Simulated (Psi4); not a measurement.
Single-point calculation of C$_{2}$HO

System: C$_{2}$HO, multiplicity 2.
Method: wB97M-V/def2-TZVP, UKS (Psi4 1.11).

The geometry comes from this level: PBE0-D4/def2-TZVP.

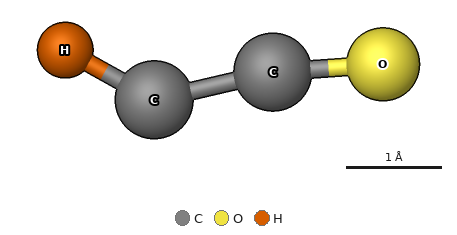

Fig. 1: The input geometry (ball-and-stick view, seen on its broad side). Bond lengths as drawn: C–C 1.29 Å, C–H 1.07 Å and C–O 1.17 Å.

**Input file (input.inp)**
```
memory 1600 mb

molecule {
  0 2
  C     -0.562500     0.217400    -0.417800
  C      0.342300    -0.396600     0.262400
  O      1.068800    -1.106500     0.836800
  H     -0.793100     1.225500    -0.701600
  units angstrom
  symmetry c1
}

set globals {
  reference            uks
  puream               true
  scf_type             df
  dft_radial_points    99
  dft_spherical_points 590
  df_basis_scf         cc-pvqz-jkfit
  maxiter              150
}

result, w = energy("wb97m-v/def2-TZVP", return_wfn=True)
print_variables()
```

Hardware: 1 thread of Intel Xeon (Granite Rapids), 16 GiB of memory available, shared host.

Run as:
```bash
psi4 -n 1 input.inp input.out
```

**The program's output**
```
Psi4 1.11 release

   => Loading Basis Set <=

    Name: DEF2-TZVP
    Role: ORBITAL
    Keyword: BASIS

         ---------------------------------------------------------
                                   SCF
                              UKS Reference
                        1 Threads,   1525 MiB Core
         ---------------------------------------------------------

  ==> Geometry <==

    Molecular point group: c1
    Full point group: C1

    Geometry (in Angstrom), charge = 0, multiplicity = 2:

       Center              X                  Y                   Z               Mass
    ------------   -----------------  -----------------  -----------------  -----------------
         C           -0.895493815249     0.671361945168    -0.681505659740    12.000000000000
         C            0.009306184751     0.057361945168    -0.001305659740    12.000000000000
         O            0.735806184751    -0.652538054832     0.573094340260    15.994914619570
         H           -1.126093815249     1.679461945168    -0.965305659740     1.007825032230

  Running in c1 symmetry.

  Rotational constants: A =     39.76828  B =      0.36643  C =      0.36308 [cm^-1]
  Rotational constants: A = 1192222.94123  B =  10985.22690  C =  10884.93237 [MHz]
  Nuclear repulsion =   52.604309608544852

  Charge       = 0
  Multiplicity = 2
  Electrons    = 21
  Nalpha       = 11
  Nbeta        = 10

  ==> Algorithm <==

  SCF Algorithm Type is DF.
  DIIS enabled.
  MOM disabled.
  Fractional occupation disabled.
  Guess Type is SAD.
  Energy threshold   = 1.00e-06
  Density threshold  = 1.00e-06
  Integral threshold = 1.00e-12

  ==> Primary Basis <==

  Basis Set: DEF2-TZVP
    Blend: DEF2-TZVP
    Number of shells: 37
    Number of basis functions: 99
    Number of Cartesian functions: 114
    Spherical Harmonics?: true
    Max angular momentum: 3

  ==> DFT Potential <==

   => LibXC <=

    Version 7.1.2

   => Composite Functional: WB97M-V <=

    wB97M-V Hyb-GGA Exchange-Correlation Functional

    Deriv               =              1
    GGA                 =           TRUE
    Meta                =           TRUE

    Exchange Hybrid     =           TRUE
    MP2 Hybrid          =          FALSE

   => Exchange-Correlation Functionals <=

    1.0000   wB97M-V exchange-correlation functional

   => Exact (HF) Exchange <=

    0.8500            HF,LR [omega = 0.3000]
    0.1500               HF

   => LibXC Density Thresholds  <==

    XC_HYB_MGGA_XC_WB97M_V:  1.00E-13

   => VV10 Non-Local Parameters <=

    VV10 B              =     6.0000E+00
    VV10 C              =     1.0000E-02

   => Molecular Quadrature <=

    Radial Scheme          =       TREUTLER
    Pruning Scheme         =           NONE
    Nuclear Scheme         =       TREUTLER

    Blocking Scheme        =         OCTREE
    BS radius alpha        =              1
    Pruning alpha          =              1
    Radial Points          =             99
    Spherical Points       =            590
    Total Points           =         224422
    Total Blocks           =           1668
    Max Points             =            256
    Max Functions          =             98
    Weights Tolerance      =       1.00E-15

   => Loading Basis Set <=

    Name: CC-PVQZ-JKFIT
    Role: JKFIT
    Keyword: DF_BASIS_SCF

  ==> Integral Setup <==

  DFHelper Memory: AOs need 0.084 GiB; user supplied 0.084 GiB.
  SCF_SUBTYPE=INCORE selected. In-core MEM_DF algorithm will be used.
  Using in-core AOs.

  ==> MemDFJK: Density-Fitted J/K Matrices <==

    J tasked:                   Yes
    K tasked:                   Yes
    wK tasked:                  Yes
    Omega:                3.000E-01
    Memory [MiB]:                85
    Algorithm:                 Core
    Schwarz Cutoff:           1E-12
    Mask sparsity (%):       0.4489
    Fitting Condition:        1E-10

   => Auxiliary Basis Set <=

  Basis Set: CC-PVQZ-JKFIT
    Blend: CC-PVQZ-JKFIT
    Number of shells: 97
    Number of basis functions: 369
    Number of Cartesian functions: 492
    Spherical Harmonics?: true
    Max angular momentum: 5

  Cached 50.0% of DFT collocation blocks in 0.682 [GiB].

  Minimum eigenvalue in the overlap matrix is 8.6677874004E-05.
  Reciprocal condition number of the overlap matrix is 1.4629965579E-05.
    Using symmetric orthogonalization.

  ==> Pre-Iterations <==

  SCF Guess: Superposition of Atomic Densities via on-the-fly atomic UHF (no occupation information).

   -------------------------
    Irrep   Nso     Nmo
   -------------------------
     A         99      99
   -------------------------
    Total      99      99
   -------------------------

  ==> Iterations <==

                           Total Energy        Delta E     RMS |[F,P]|

   @DF-UKS iter SAD:  -151.13573698448474   -1.51136e+02   0.00000e+00
   @DF-UKS iter   1:  -151.86748614463781   -7.31749e-01   4.17254e-03 ADIIS/DIIS
   @DF-UKS iter   2:  -151.90195026874230   -3.44641e-02   3.28883e-03 ADIIS/DIIS
   @DF-UKS iter   3:  -151.93462799708234   -3.26777e-02   9.05563e-04 ADIIS/DIIS
   @DF-UKS iter   4:  -151.93752799060601   -2.89999e-03   2.09472e-04 ADIIS/DIIS
   @DF-UKS iter   5:  -151.93777321853923   -2.45228e-04   9.18445e-05 DIIS
   @DF-UKS iter   6:  -151.93784239627476   -6.91777e-05   2.63391e-05 DIIS
   @DF-UKS iter   7:  -151.93785361157472   -1.12153e-05   8.91545e-06 DIIS
   @DF-UKS iter   8:  -151.93785626719605   -2.65562e-06   4.40952e-06 DIIS
   @DF-UKS iter   9:  -151.93785722554696   -9.58351e-07   1.70498e-06 DIIS
   @DF-UKS iter  10:  -151.93785737652658   -1.50980e-07   5.39033e-07 DIIS
  Energy and wave function converged.

  ==> Post-Iterations <==

   Electrons on quadrature grid:
      Nalpha   =   11.0000000037 ; deviation = 3.686e-09
      Nbeta    =   10.0000000033 ; deviation = 3.285e-09
      Ntotal   =   21.0000000070 ; deviation = 6.971e-09

   @Spin Contamination Metric:   9.027181111E-03
   @S^2 Expected:                7.500000000E-01
   @S^2 Observed:                7.590271811E-01
   @S   Expected:                5.000000000E-01
   @S   Observed:                5.000000000E-01

    Orbital Energies [Eh]
    ---------------------

    Alpha Occupied:

       1A    -19.412377     2A    -10.472361     3A    -10.394454
       4A     -1.261746     5A     -0.916969     6A     -0.669212
       7A     -0.625975     8A     -0.594073     9A     -0.573108
      10A     -0.386997    11A     -0.374785

    Alpha Virtual:

      12A      0.085293    13A      0.116227    14A      0.121775
      15A      0.167177    16A      0.249717    17A      0.260123
      18A      0.273535    19A      0.320755    20A      0.343188
      21A      0.344415    22A      0.394271    23A      0.442779
      24A      0.530570    25A      0.575695    26A      0.605385
      27A      0.623512    28A      0.633094    29A      0.701284
      30A      0.797270    31A      0.879856    32A      0.882905
      33A      0.889051    34A      0.921598    35A      1.039508
      36A      1.178251    37A      1.267587    38A      1.290296
      39A      1.337367    40A      1.436974    41A      1.458185
      42A      1.471831    43A      1.569787    44A      1.603401
      45A      1.626224    46A      1.663953    47A      1.723735
      48A      1.848227    49A      1.998350    50A      2.054776
      51A      2.132567    52A      2.206653    53A      2.287194
      54A      2.365008    55A      2.560244    56A      2.569116
      57A      2.598402    58A      2.640743    59A      2.657985
      60A      2.678113    61A      2.775318    62A      2.853259
      63A      2.912972    64A      2.944903    65A      2.948085
      66A      2.996447    67A      3.052634    68A      3.072158
      69A      3.106396    70A      3.131321    71A      3.142009
      72A      3.166808    73A      3.237322    74A      3.612031
      75A      3.651298    76A      3.709050    77A      3.779986
      78A      3.849901    79A      3.914961    80A      4.460275
      81A      4.499233    82A      4.587713    83A      4.620656
      84A      5.190627    85A      5.203764    86A      5.204239
      87A      5.662081    88A      5.685693    89A      6.361246
      90A      6.365927    91A      6.525744    92A      6.571212
      93A      6.678662    94A      6.866658    95A      6.895226
      96A      7.262032    97A     22.523143    98A     23.606701
      99A     44.310092

    Beta Occupied:

       1A    -19.404627     2A    -10.472725     3A    -10.384957
       4A     -1.248947     5A     -0.887818     6A     -0.656873
       7A     -0.615746     8A     -0.566459     9A     -0.548906
      10A     -0.355732

    Beta Virtual:

      11A     -0.080577    12A      0.090619    13A      0.120196
      14A      0.161425    15A      0.169602    16A      0.252782
      17A      0.265696    18A      0.273256    19A      0.322440
      20A      0.347755    21A      0.360864    22A      0.395420
      23A      0.450648    24A      0.540568    25A      0.581035
      26A      0.616247    27A      0.638798    28A      0.639105
      29A      0.708405    30A      0.810655    31A      0.892218
      32A      0.898045    33A      0.912937    34A      0.926896
      35A      1.054485    36A      1.190798    37A      1.277627
      38A      1.308478    39A      1.341936    40A      1.461670
      41A      1.462869    42A      1.477524    43A      1.590117
      44A      1.623572    45A      1.640808    46A      1.691961
      47A      1.734704    48A      1.855824    49A      2.014383
      50A      2.061066    51A      2.150881    52A      2.230002
      53A      2.296550    54A      2.379124    55A      2.583245
      56A      2.597294    57A      2.612208    58A      2.678485
      59A      2.683072    60A      2.698420    61A      2.794637
      62A      2.873767    63A      2.939074    64A      2.962539
      65A      2.980551    66A      3.010840    67A      3.076945
      68A      3.096727    69A      3.129831    70A      3.163784
      71A      3.175438    72A      3.187026    73A      3.257473
      74A      3.647494    75A      3.684370    76A      3.733015
      77A      3.800929    78A      3.858678    79A      3.955156
      80A      4.501559    81A      4.548878    82A      4.629601
      83A      4.639892    84A      5.209345    85A      5.226648
      86A      5.227138    87A      5.679492    88A      5.702727
      89A      6.393959    90A      6.399112    91A      6.551715
      92A      6.579034    93A      6.693501    94A      6.895606
      95A      6.902287    96A      7.275182    97A     22.532477
      98A     23.609826    99A     44.316850

    Final Occupation by Irrep:
              A
    DOCC [    10 ]
    SOCC [     1 ]
    NA   [    11 ]
    NB   [    10 ]

  @DF-UKS Final Energy:  -151.93785737652658

   => Energetics <=

    Nuclear Repulsion Energy =             52.6043096085448525
    One-Electron Energy =                -309.4200043713683499
    Two-Electron Energy =                 118.9073412134182206
    DFT Exchange-Correlation Energy =     -14.1160857239099720
    Empirical Dispersion Energy =           0.0000000000000000
    VV10 Nonlocal Energy =                  0.0865818967886813
    Total Energy =                       -151.9378573765265799

  UHF NO Occupations:
  HONO-2 :    9  A 1.9992499
  HONO-1 :   10  A 1.9966944
  HONO-0 :   11  A 1.0000000
  LUNO+0 :   12  A 0.0033056
  LUNO+1 :   13  A 0.0007501
  LUNO+2 :   14  A 0.0003164
  LUNO+3 :   15  A 0.0000725

Computation Completed

Properties will be evaluated at   0.000000,   0.000000,   0.000000 [a0]

Properties computed using the SCF density matrix

 Multipole Moments:

 ------------------------------------------------------------------------------------
     Multipole            Electronic (a.u.)      Nuclear  (a.u.)        Total (a.u.)
 ------------------------------------------------------------------------------------

 L = 1.  Multiply by 2.5417464519 to convert [e a0] to [Debye]
 Dipole X            :          0.9545550           -1.0521430           -0.0975880
 Dipole Y            :         -0.9183690            1.5713089            0.6529399
 Dipole Z            :          0.7526755           -0.9021909           -0.1495154
 Magnitude           :                                                    0.6769112

 ------------------------------------------------------------------------------------

	total time  =         32 seconds =       0.53 minutes

  Variable Map:
  ----------------------------------------------------------------------------
  "CURRENT ENERGY"              =>    -151.937857376527
  "CURRENT REFERENCE ENERGY"    =>    -151.937857376527
  "DD SOLVATION ENERGY"         =>       0.000000000000
  "DFT FUNCTIONAL TOTAL ENERGY" =>    -151.937857376527
  "DFT TOTAL ENERGY"            =>    -151.937857376527
  "DFT VV10 ENERGY"             =>       0.086581896789
  "DFT XC ENERGY"               =>     -14.116085723910
  "GRID ELECTRONS ALPHA"        =>      11.000000003686
  "GRID ELECTRONS BETA"         =>      10.000000003285
  "GRID ELECTRONS TOTAL"        =>      21.000000006971
  "NUCLEAR REPULSION ENERGY"    =>      52.604309608545
  "ONE-ELECTRON ENERGY"         =>    -309.420004371368
  "PCM POLARIZATION ENERGY"     =>       0.000000000000
  "PE ENERGY"                   =>       0.000000000000
  "SCF ITERATION ENERGY"        =>    -151.937857376527
  "SCF ITERATIONS"              =>      10.000000000000
  "SCF TOTAL ENERGY"            =>    -151.937857376527
  "TWO-ELECTRON ENERGY"         =>     118.907341213418
  "XC GRID RADIAL POINTS"       =>      99.000000000000
  "XC GRID SPHERICAL POINTS"    =>     590.000000000000
  "XC GRID TOTAL POINTS"        =>  224422.000000000000

  Array Variable Map:
  ----------------------------------------------------------------------------
  "CURRENT DIPOLE"              =>      -0.097588026684 ... -0.149515352353 1 by 3
  "SCF DIPOLE"                  =>      -0.097588026684 ... -0.149515352353 1 by 3
  "SCF TOTAL ENERGIES"          =>    -151.135736984485 ... -151.937857376527 1 by 11

    Psi4 run time: 0:00:32.48
```

**Results in brief**

- outcome: converged
- total energy: −151.937857 hartree
- basis functions: 99
- ⟨S²⟩: 0.759
- dipole moment: 1.72 D
- wall time: 34 s
- peak memory: 1 GiB
